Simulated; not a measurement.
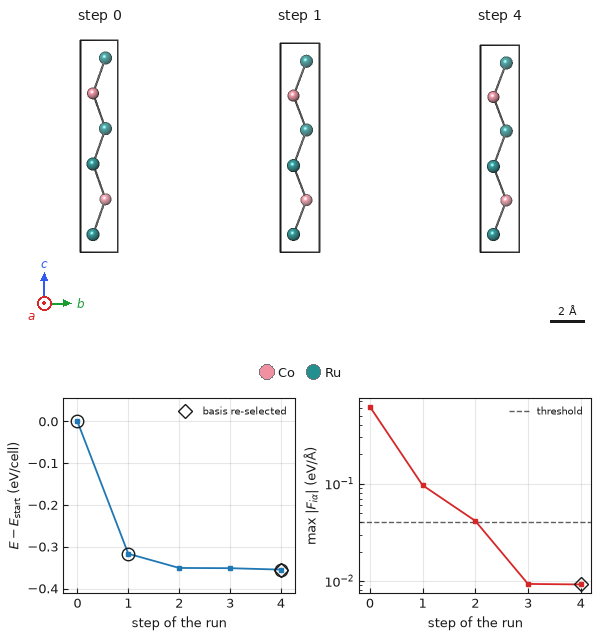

Frames of a relaxation of solid CoRu2 (a generated structure, set up in P6_3/mmc) (coarse preliminary run), marked on the history of the run. A ball-and-stick model of the cell of the calculation, seen along the a axis.

Method: DFT PBE, scalar-relativistic, plane waves, PAW. Settings: plane-wave cutoff 420 eV; k-point mesh 6 × 6 × 2; occupations gaussian; smearing width 0.1 eV; collinear spin; cell and atoms relaxed; force threshold 0.04 eV/Å; at most 70 steps.

Q: Describe the path.

A: Over 3 accepted moves (4 points after the start) the energy falls by 0.355 eV per cell of the calculation. Largest force component: 0.62 eV/Å at the start, 0.0092 eV/Å at the end. Pressure: 15.29 GPa at the start and 0.08 GPa at the end. At 1 point the geometry stayed and the basis and grid were re-selected for the new cell (energy shift of 3.4 meV per cell of the calculation at most each time). The largest moves relative to the cell, 0.026 Å, are those of Ru atoms. Co stays in place. The drawn cell changes as follows: a = b 2.597 → 2.684 Å (+3.4 %), c 12.738 → 12.442 Å (−2.3 %); the volume changes by +4.4 %. Among the contacts that change: Ru–Ru 2.597 → 2.684 Å, Co–Co 2.597 → 2.684 Å, Ru–Ru 2.599 → 2.631 Å, Co–Ru 2.599 → 2.568 Å. The space group stays P6_3/mmc (No. 194). Energy changes below include the shifts from bases selected anew. From step 0 to 1: Ru atoms move most (0.03 Å), volume +6.8 %, energy −0.317 eV per cell of the calculation. From step 1 to 4: volume −2.2 %, energy −38.1 meV per cell of the calculation.

Limits of the set-up: the k-point mesh may be coarse for a cell with partly filled bands.

The PBE cell relaxation behind this (6 atoms in its input) took 48 s of wall time on one thread of Arm Neoverse V1, with a peak memory of 0.43 GiB. The command was `dft run input.yaml --threads 1 --pin off --max-ram 2560MiB --backend cpu --events-out ev --progress --plain --runs-dir out`. The host was shared, and the program was a development build.
